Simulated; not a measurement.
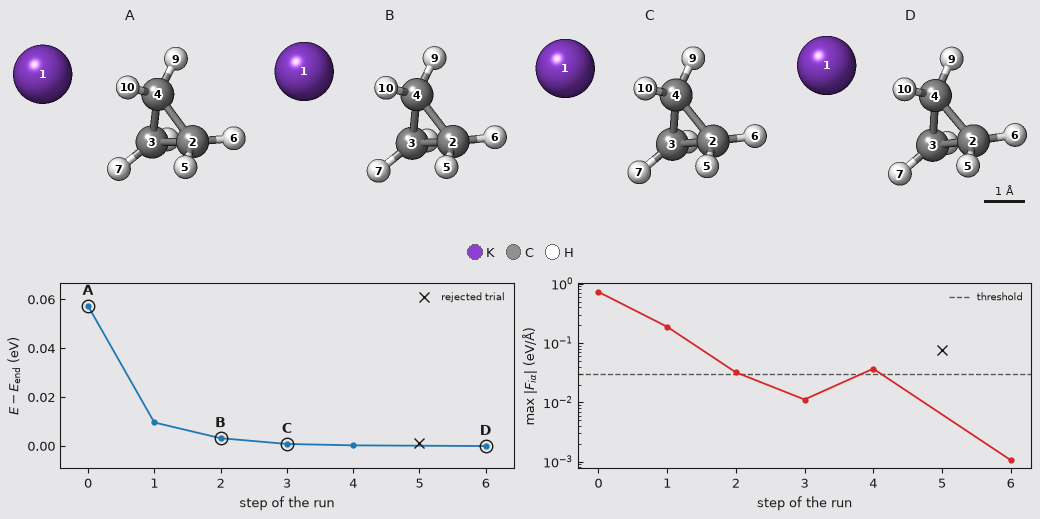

Frames of a relaxation of C3H6K (charge +1) (coarse preliminary run), marked on the history of the run. A ball-and-stick model, seen from a free direction.

Method: RKS PBE-D4/def2-SVP.

The input:
```yaml
crystal:
  periodic: [false, false, false]
  atoms:
    - {symbol: K, position_ang: [-0.037700, -0.087900, -3.581000]}
    - {symbol: C, position_ang: [-0.084100, -0.034500, 1.234300]}
    - {symbol: C, position_ang: [-0.205600, -0.672700, -0.117500]}
    - {symbol: C, position_ang: [0.310600, 0.750500, 0.029000]}
    - {symbol: H, position_ang: [-0.996600, 0.236500, 1.741700]}
    - {symbol: H, position_ang: [0.699000, -0.395300, 1.883400]}
    - {symbol: H, position_ang: [-1.217300, -0.839500, -0.475000]}
    - {symbol: H, position_ang: [0.498200, -1.465600, -0.340800]}
    - {symbol: H, position_ang: [1.365600, 0.934800, -0.117700]}
    - {symbol: H, position_ang: [-0.332100, 1.573600, -0.256300]}
basis:
  gaussian: {orbitals: def2-SVP}
total_charge: 1
hamiltonian: {xc: pbe, dispersion: d4}
relax: {f_tol: 0.03, max_steps: 250}
```

Launched with:
```bash
dft run in.yaml --threads 4 --pin off --events-out ev --progress --plain --max-ram 9574MiB
```

> Describe the path.

After 5 accepted moves (6 points after the start) the energy has fallen by 0.057 eV. The largest force component goes from 0.73 to 0.0011 eV/Å. The line search rejected the trial step at point 5 of the run, counted from 0. The forces were under the threshold at step 3 (counted from 0), but the run went on from there. The atom that moves furthest after the best rigid fit is K1 (0.25 Å). Largest moves by element: K 0.25 Å, H 0.13 Å, C 0.08 Å. Among the contacts that change: K1–H7 3.406 → 3.605 Å, K1–C4 3.722 → 3.589 Å, K1–C3 3.517 → 3.591 Å, K1–H8 3.561 → 3.618 Å. From step 0 to 2: K1 moves most (0.08 Å), energy −0.054 eV. From step 2 to 3: K1 moves most (0.08 Å), energy −0.002 eV. From step 3 to 6: K1 moves most (0.09 Å), energy −0.001 eV.

```csv
step,"E − E(0), eV","largest force component, eV/Å",note
0,0.0000,0.7289,
1,-0.0477,0.1885,
2,-0.0541,0.0321,
3,-0.0565,0.0112,
4,-0.0571,0.0369,
5,-0.0561,0.0762,rejected
6,-0.0574,0.0011,
```

Cost: the run behind this (10 atoms in its input) took 7.5 s of wall time on 4 threads of Intel Xeon Platinum 8488C. The host was shared with other jobs. The program was a development build.
